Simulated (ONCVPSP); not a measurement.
**Pm: pseudopotential generation**

Promethium (Pm, Z = 61), core [Kr] 4d10 5s2, reference valence 4f5 5p6 6s2, valence charge 13. Level asked for: ONCV potential, PBEsol, scalar-relativistic, made with ONCVPSP 4.0.1.

Input file:
```
# ATOM AND REFERENCE CONFIGURATION
# atsym  z   nc   nv     iexc    psfile
  Pm 61.00   10    3  -116133      upf
#
#   n    l    f
    1    0    2.00
    2    0    2.00
    2    1    6.00
    3    0    2.00
    3    1    6.00
    3    2   10.00
    4    0    2.00
    4    1    6.00
    4    2   10.00
    5    0    2.00
    4    3    5.00
    5    1    6.00
    6    0    2.00
#
# PSEUDOPOTENTIAL AND OPTIMIZATION
# lmax
    3
#
#   l,   rc,      ep,       ncon, nbas, qcut
    0    3.20    0.00    4    7    2.40
    1    1.65    0.00    4    7    4.80
    2    3.35    0.14    4    8    2.60
    3    1.05    0.00    4    9   16.40
#
# LOCAL POTENTIAL
# lloc, lpopt,  rc(5),   dvloc0
    4    2    0.85    0.00
#
# VANDERBILT-KLEINMAN-BYLANDER PROJECTORs
# l, nproj, debl
    0    2    0.40
    1    2    3.50
    2    2    2.60
    3    3    1.00
#
# MODEL CORE CHARGE
# icmod, fcfact, rcfact
    2    0.45    0.70
#
# LOG DERIVATIVE ANALYSIS
# epsh1, epsh2, depsh
   -2.00    5.00    0.02
#
# OUTPUT GRID
# rlmax, drl
    6.00    0.01
#
# TEST CONFIGURATIONS
# ncnf
    4
# nvcnf
#   n    l    f
    3
    4    3    5.00
    5    1    6.00
    6    0    1.00
#
    3
    4    3    5.00
    5    1    6.00
    6    0    0.00
#
    3
    4    3    4.00
    5    1    6.00
    6    0    0.00
#
    4
    4    3    5.00
    5    1    6.00
    6    0    1.50
    5    2    0.50
#
```

Hardware: 1 CPU thread, shared host.

Command:
```bash
oncvpsp.x < Pm.dat > Pm.out
```

Output (extracts):
```
ONCVPSP  (Optimized Norm-Conservinng Vanderbilt PSeudopotential)
scalar-relativistic version 4.0.1

#   n    l    f        energy (Ha)
    1    0    2.00    -1.6538993E+03
    2    0    2.00    -2.6891398E+02
    2    1    6.00    -2.4017274E+02
    3    0    2.00    -5.8632833E+01
    3    1    6.00    -4.9609651E+01
    3    2   10.00    -3.7238024E+01
    4    0    2.00    -1.1649388E+01
    4    1    6.00    -8.6881972E+00
    4    2   10.00    -4.5073485E+00
    5    0    2.00    -1.5398215E+00
    4    3    5.00    -8.0468172E-02
    5    1    6.00    -8.3360163E-01
    6    0    2.00    -1.3085151E-01

Reference configufation results
  iterations    33
  all-electron total energy (Ha)   -1.00169700D+04

Begin loop to  construct optimized pseudo wave functions
and semi-local pseudopoentials for all angular momenta

   Wellstate for l =  0  n =  7
     eigenvalue =   0.2691
     asymptotic potential =   0.7691
     half-point radius =  7.8074

Calculating optimized projector #   1

 for l=   0

    Fraction of norm inside rc  0.227208
    Optimizing pswf for qcut=   2.40 a_B^-1,  ecut=   2.87 Ha
    Residual kinetic energy error=  7.11D-05 Ha
 ERROR pspot:  first pseudo wave function has node,          program will stop
 ERROR pspot: try changing psp parameters for this l
```

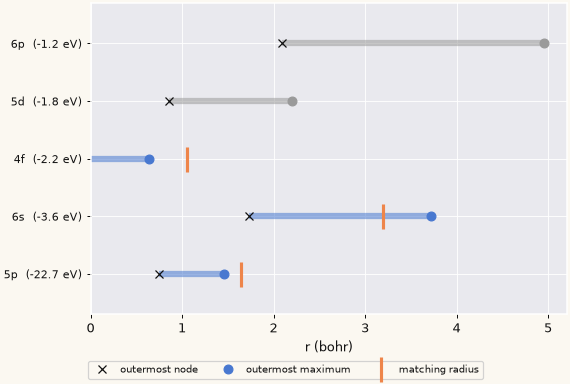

Figure 1. Outer shells of the all-electron reference atom: each bar runs from the outermost node (or the nucleus) to the outermost maximum of u(r); the tick is the radius chosen for the pseudo-wave. Shells without a tick have no pseudo-wave of their own. Levels, nodes and maxima are from ld1.x, scalar-relativistic.

- Radii against the shells: 5p: 1.65 bohr, outside the maximum; 6s: 3.20 bohr, between node and maximum; 4f: 1.05 bohr, outside the maximum.

Outcome:

```tsv
quantity	value
outcome	ended with an error
wall time	0.64 s
```

What went wrong:

The generator stopped with the message “ERROR pspot: first pseudo wave function has node, program will stop”. In words: the optimised pseudo-wave of the first projector has a node, so the radial equation cannot be inverted for a potential. It was at work on the s channel when it stopped.
